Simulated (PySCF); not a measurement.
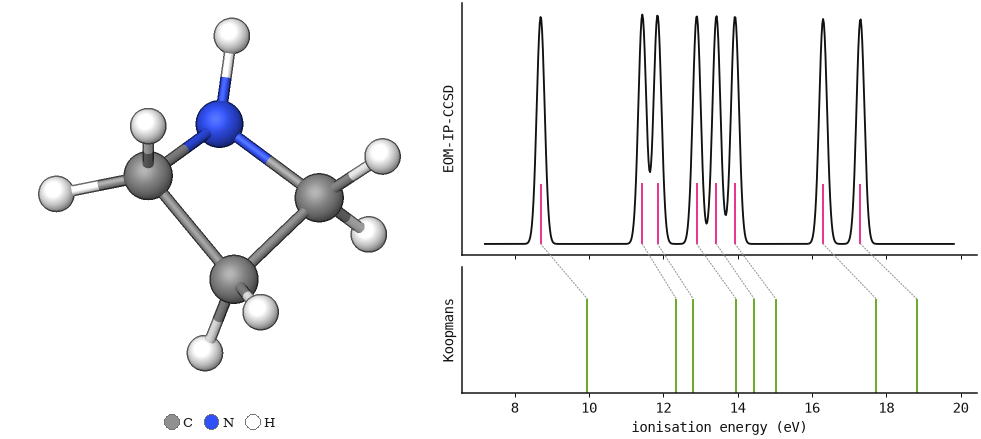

Valence photoelectron lines of C₃H₇N (azetidine), SMILES C1CNC1: vertical EOM-IP-CCSD/aug-cc-pVDZ (frozen core, PySCF, at a PBE0-D3(BJ)/def2-SVP geometry (no frequency check); 8 lines, one for each of the 8 highest orbitals, so a line of a deeper orbital can be missing among them) above, Hartree-Fock orbital energies with the sign turned below, non-relativistic; dotted lines join each line to its leading orbital. Stick heights are one-hole weights (summed over degenerate lines), not cross-sections; Gaussian width 0.25 eV.

Q: What is the first vertical ionisation energy, and how far is Koopmans' value off?

A: 8.70 eV from the HOMO; Koopmans gives 9.95 eV, 1.25 eV too high.

Q: List the lines.

A:
```
  hole  EOM-IP-CCSD (eV)  Koopmans (eV)  one-hole weight
  HOMO              8.70           9.95             0.95
HOMO-1             11.43          12.34             0.96
HOMO-2             11.84          12.80             0.96
HOMO-3             12.90          13.95             0.96
HOMO-4             13.43          14.44             0.96
HOMO-5             13.93          15.02             0.96
HOMO-6             16.30          17.73             0.94
HOMO-7             17.30          18.82             0.94
```

Note: small basis, so the lines can lie some tenths of an eV too low.

Timing: the PySCF run behind this (11 atoms in its input) took 1.7 min (wall time) on one thread of Intel Xeon 6975P-C, with a peak memory of 2.9 GiB. The host was shared with other jobs, which can slow a run.
